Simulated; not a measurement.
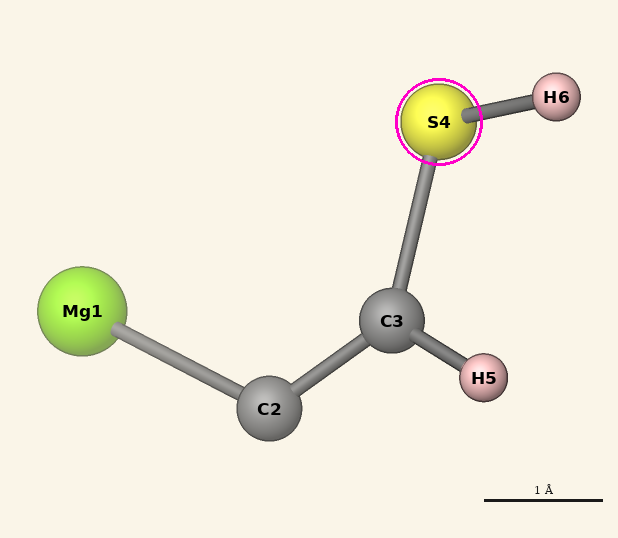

Orthographic view. Atoms fade into the background with distance from the viewer. The geometry was computed by an optimisation with PBE-D4/def2-SVP. No frequency run is at hand to confirm it as a minimum.

### Name the neighbours of the circled atom.

The circled atom is S4; it is bonded to C3, H6.

### Which atom is farthest from the viewer?

Mg1, 1.3 Å behind the mean position.

### Which two atoms are farthest apart in space?

Mg1 and H6, 4.86 Å.

### Of S4 and H6, which is nearer the viewer?

H6; the bond to S4 points away from the viewer, so it looks shorter than its 1.37 Å.

Time and hardware: the calculation behind this (6 atoms in its input) needed 32 s of wall time on 2 threads of Arm Neoverse V2. The host was shared, and the program was a development build.
